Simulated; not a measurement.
## Single-point calculation, with input and output: InClF2 (charge −1)

System: InClF2, charge −1, multiplicity 2.
Method: r2SCAN/def2-TZVP, UKS, core potentials def2-TZVP.

The geometry was optimised with B3LYP/def2-SVP.

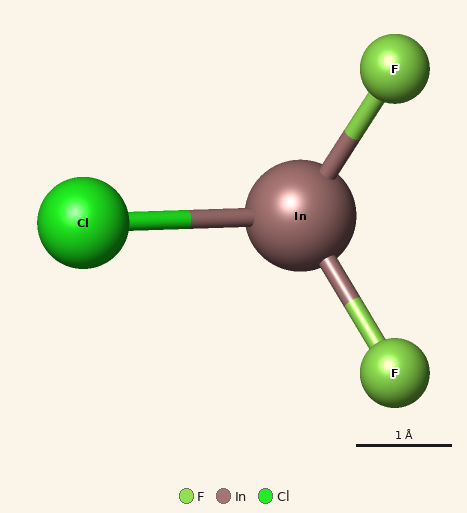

**Figure 1.** The structure as given in the input (ball-and-stick view, seen on its broad side). Sticks mark near contacts. Bond lengths as drawn: Cl–In 2.51 Å and F–In 2.03 Å.

### Key numbers

- outcome: converged
- total energy: −850.282059 hartree
- basis functions: 149
- ⟨S²⟩: 0.753
- SCF solution under orbital rotations: stable
- hardware: 1 thread of Arm Neoverse V1, 24 GiB of memory available, shared host
- wall time: 18 s
- peak memory: 0.23 GiB

### Input file
```yaml
crystal:
  periodic: [false, false, false]
  atoms:
    - symbol: F
      position_ang: [0.730667, 0.725100, 1.629089]
    - symbol: In
      position_ang: [-0.372494, -0.380177, 0.334871]
    - symbol: F
      position_ang: [0.971840, -1.589886, -0.583265]
    - symbol: Cl
      position_ang: [-1.274513, 1.184663, -1.400895]
basis:
  gaussian:
    orbitals: def2-TZVP
hamiltonian:
  xc: r2scan
total_charge: -1
magnetization:
  spin_polarized: true
  initial_magnetization: 1
```

Run as:
```bash
dft run job.yaml --threads 1 --pin off --max-ram 3480MiB --events-out events.jsonl --progress --plain --runs-dir runs
```

### Log
```
Functional definition: r2SCAN
  name "r2SCAN"
  parameter k0 = 0.174
  parameter k1 = 0.065
  parameter a1 = 4.9479
  exchange = r2scan_x(k0 = k0, k1 = k1, a1 = a1)
  correlation = r2scan_c
956 factors; their error is unknown
mean field evaluation 1: about -23136.9488 eV, gradient 9.8e0 eV
mean field evaluation 2: about -23136.5061 eV, gradient 1.6e1 eV
mean field evaluation 4: about -23137.3456 eV, gradient 1.3e0 eV
mean field evaluation 8: about -23137.3587 eV, gradient 3.2e-2 eV
mean field evaluation 16: about -23137.3535 eV, gradient 1.5e-4 eV
mean field -23137.35350255 eV, -850.2820581572 hartree, gradient 4.1e-5 eV, S^2 0.753185; 0 other end points of the search recorded, 0 dependent functions left out
reference -23137.35353576 eV, -850.2820593776 hartree; 29, 28 occupied and 120, 121 virtual orbitals, 956 factors
Total energy: -23137.35353576 eV, -850.2820593776 hartree
```
